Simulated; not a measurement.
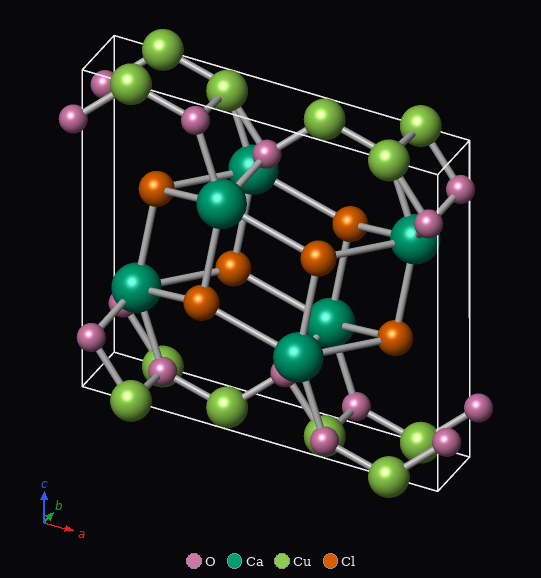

Drawn in the ball-and-stick manner and seen slightly off an axis. The parallelepiped is the conventional unit cell. Cell: a = 10.08 Å, b = 3.86 Å, c = 8.79 Å, α = 90.00°, β = 103.53°, γ = 90.00°.

Shown is a generated cell, made by putting these elements into a known structure type (the compound may or may not exist in this form), as it stood before any relaxation. The program was used for an electronic-structure calculation on it.

> What can be read from this drawing?

Formula: CaCuClO2. The symmetry is that of C2/m (No. 12), on a base-centred monoclinic lattice. Content of the cell: 4 Ca, 4 Cu, 4 Cl, 8 O (Z = 4). Ca is coordinated by four Cl and three O (about 2.8 to 3.0 Å to Cl, 2.3 to 2.4 Å to O). Cu is linked to five O at about 1.9 to 2.0 Å. The coordination shell of Cl holds four Ca at about 2.8 to 3.0 Å. O takes two kinds of site: 4i with three Cu and one Ca (about 2.0 Å to Cu, 2.4 Å to Ca); 4i with two Ca and two Cu (about 2.3 Å to Ca, 1.9 to 2.0 Å to Cu). Not all metal-metal contacts are counted. With all bonds counted the structure is a three-dimensional framework. Leaving out the bonds to Ca, what remains is CuO2 layers parallel to (001).

Computational set-up: DFT, PAW plane waves, r2SCAN+U, an energy cutoff of 500 eV, k-points about 0.37 Å⁻¹ apart, Fermi-Dirac smearing of 0.1 eV, U_eff = 6.48 eV on Cu d, collinear spins.

> Which atoms carry magnetic moments in this run, and how do they order?

The state reached is ferromagnetic. Sizes: Cu 0.7 μB and O 0.4 μB; net moment 3.0 μB in the run's cell of 10 atoms.

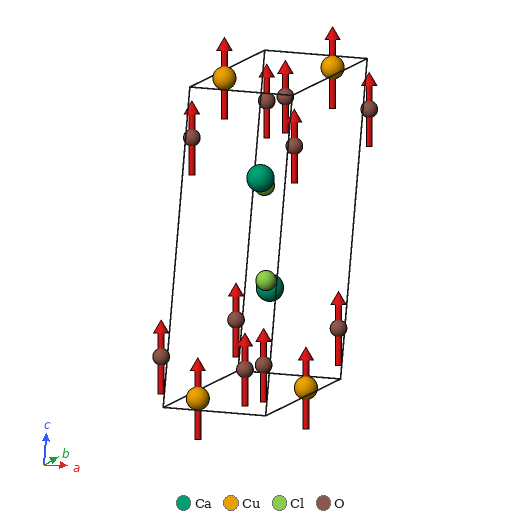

Site moments above 0.25 μB as arrows, small induced ones on non-metal atoms left out (red along the largest or up, blue against, purple across). The run's cell of 10 atoms is drawn, so axes and origin can differ from the first picture.

> How large a gap does the method give, if there is one?

A metal: bands cross the Fermi level.

> What are the atomic charges by Bader's partition?

Ca +1.62 e; Cu +1.23 e; Cl -0.82 e; O -1.06 to -0.97 e.

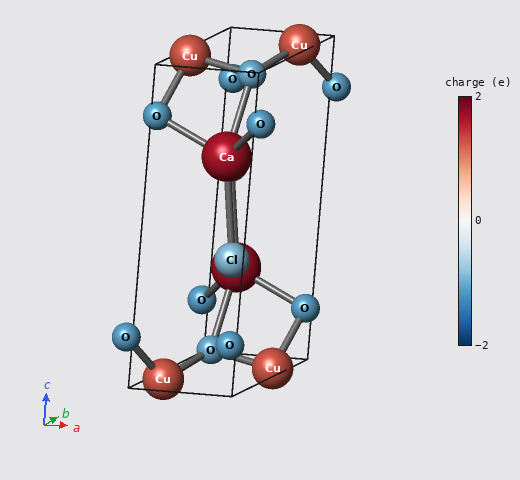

The atoms coloured by those charges. The run's cell of 10 atoms is drawn, so axes and origin can differ from the first picture.

> Is the structure in equilibrium?

No. The largest force is 1.59 eV/Å, on Cu. The pressure is -3.9 GPa, so the cell would contract.

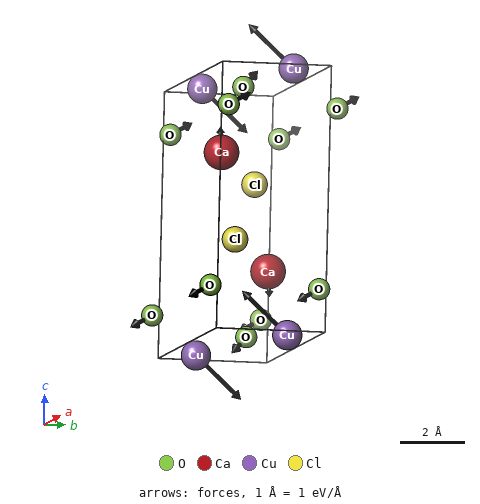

The forces as arrows. The run's cell of 10 atoms is drawn, so axes and origin can differ from the first picture.

Timing: the run behind this (10 atoms in its input) took 2.4 min on 2 threads (processor not recorded). The program was a development build.
